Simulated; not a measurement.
# C: what the fields show

C, 72 atoms, a = 14.77 Å, b = 14.77 Å, c = 16.00 Å, α = 90.00°, β = 90.00°, γ = 60.00°.

Computed with DFT LDA, scalar-relativistic, plane waves, PAW.

In a PAW calculation such maps are meaningful between the atoms, not at the nuclei.

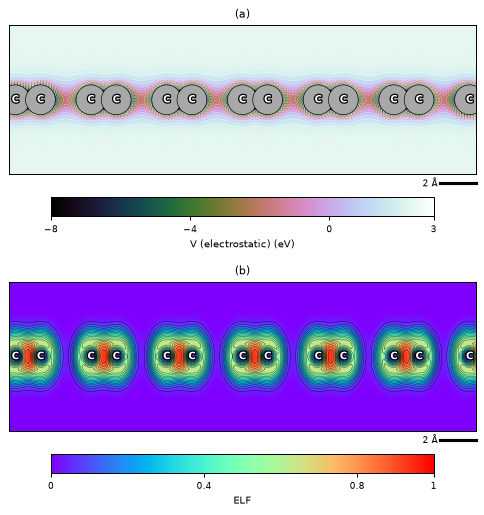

Figure 1. (a) electrostatic potential (local pseudopotential plus Hartree) felt by an electron; (b) ELF on the (11̄0) plane of the calculation cell, a cut from vacuum to vacuum. Grey discs cover the atomic cores in the potential map.

Describe what can be read from this map.

- Atoms in the plane: C.
- C–C (1.42 Å): the ELF peaks at about 0.95 between the atoms.
- Outside the cores the potential energy rises away from the atoms and is highest in the vacuum; its zero is arbitrary.

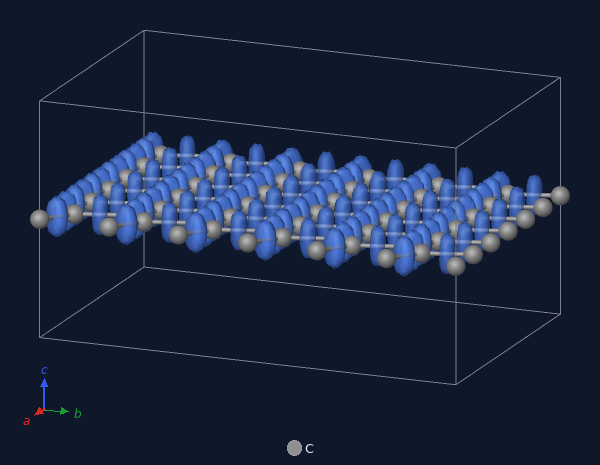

Figure 2. Isosurface of the ELF at 0.85 (blue), seen slightly off an axis. Core shells and regions of very low density are left out. Sticks mark near contacts.

What do the ELF domains correspond to?

The ELF exceeds this value in 108 regions between bonded C–C atoms, counted in one cell of 72 atoms. Counts are for one cell; the picture repeats the cell along the surface.

Does the calculation give a band gap?

It is metallic or semimetallic at this level of theory: no gap opens.

Timing: the LDA single point behind this (72 atoms in its input) took 3.4 min of wall time on 8 threads of Arm Neoverse V2, with a peak memory of 15 GiB. The command was `dft run input.yaml --threads 8 --pin off --max-ram 20480MiB --backend cpu --events-out ev --progress --plain --runs-dir out`. The host was shared with other jobs. The program was a development build.
